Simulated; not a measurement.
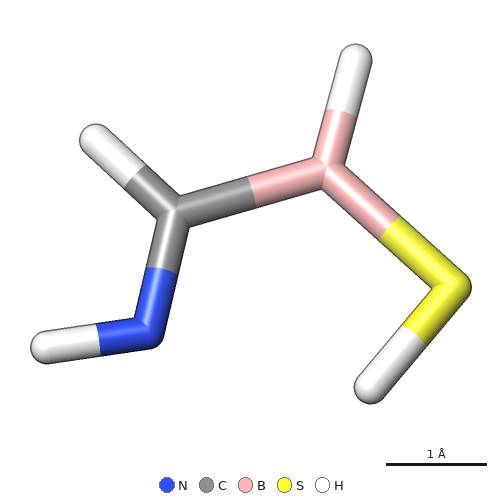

The picture shows a molecular structure as a stick model. Every bond is drawn as one stick, whatever its order.

Computed geometry: PBE0-D4/def2-TZVP optimisation. No frequency run is at hand to confirm it as a minimum.

What does the picture show?

It has 8 atoms: 1 carbon, 4 hydrogen, 1 boron, 1 nitrogen and 1 sulfur (CH4BNS). This geometry has Cs symmetry. All atoms lie on one plane. Coordination: 1 N bent; 1 C trigonal planar; 1 B trigonal planar; 1 S bent.

The parts below concern this one geometry. Atoms keep their numbers from picture to picture.

**Electronic properties**

No frequency run is at hand to confirm it as a minimum. Level of theory: RKS PBE-D4/def2-TZVPP.

**Give the dispersion correction at this level.**

−15.0 kJ/mol.

**Charges**

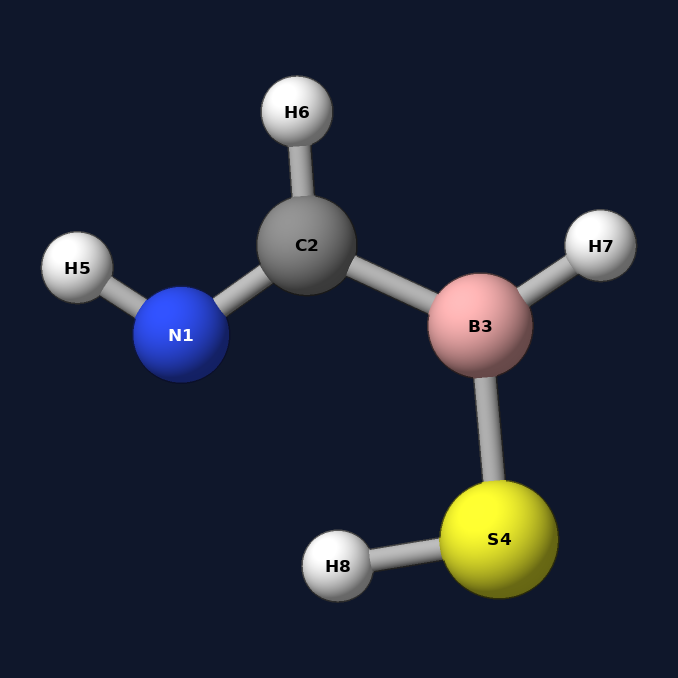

The questions are on Mulliken charges. No frequency run is at hand to confirm it as a minimum. Properties computed with RKS PBE0-D4/def2-TZVP.

Give the Mulliken charges atom by atom.

```csv
atom,value (e)
N1,−0.32
C2,−0.10
B3,0.06
S4,−0.17
H5,0.21
H6,0.10
H7,0.03
H8,0.19
```

**Dipole moment**

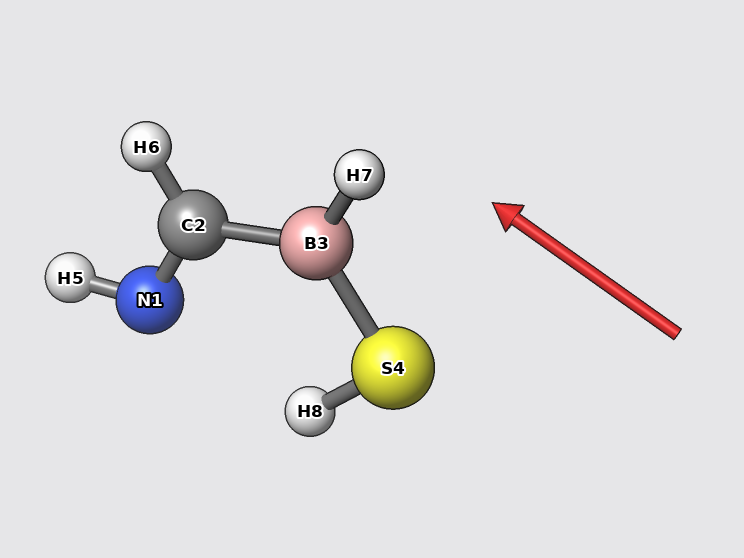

The arrow beside the molecule shows the direction of the dipole moment, from the negative to the positive end (its length means nothing). No frequency run is at hand to confirm it as a minimum. Properties computed with RKS PBE0-D4/def2-TZVP.

**How large is the dipole moment?**

2.01 D; it points from the side of S4 to the side of H5, H6 (the outermost atoms at the two ends).

Mulliken values depend strongly on the basis set and can even reverse the polarity of a bond.

Wall-clock times with 8 atoms in the input: PBE-D4/def2-TZVPP, 2.3 s; PBE0-D4/def2-TZVP, 32 s. They ran on 2 threads of Arm Neoverse V1. Launch command: `dft run in.yaml --threads 2 --pin off --events-out ev --progress --plain --max-ram 4352MiB`. This isn't a like-for-like benchmark. The hosts were shared, and the program was a development build.
